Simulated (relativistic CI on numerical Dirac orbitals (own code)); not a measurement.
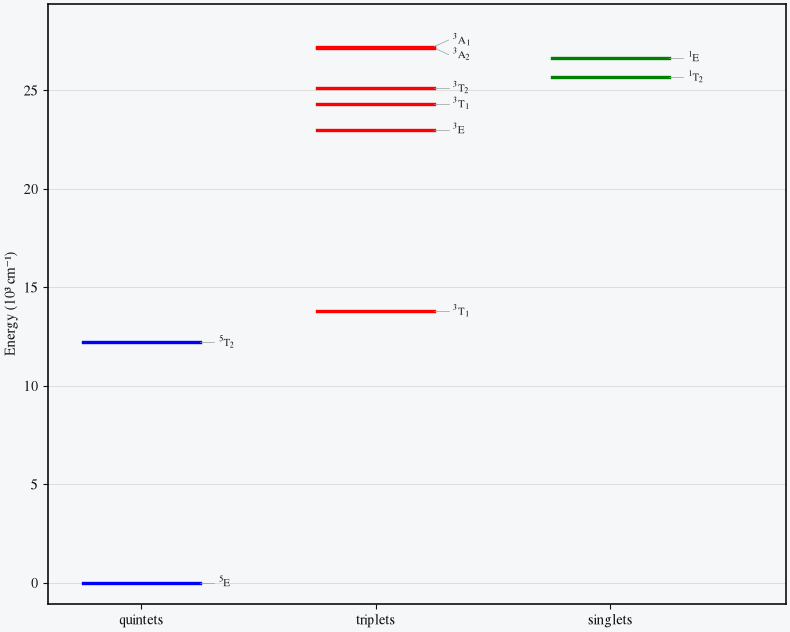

Terms of d⁴ with B = 1,020 and C = 4,510 cm⁻¹ in a field of Oh symmetry with 10Dq = 12,200 cm⁻¹. Parametric ligand-field model of a d shell (Racah B and C, crystal field, no spin-orbit coupling), computed by exact diagonalisation.

Question: What absorption bands follow from this ladder?

Answer: The ground term is ⁵E, high spin, with 1.0 electrons in the e pair. Lowest spin-allowed bands: ⁵T₂ at 12,200 cm⁻¹. Lowest spin-forbidden terms: ³T₁ at 13,800 cm⁻¹ and ³E at 23,000 cm⁻¹.
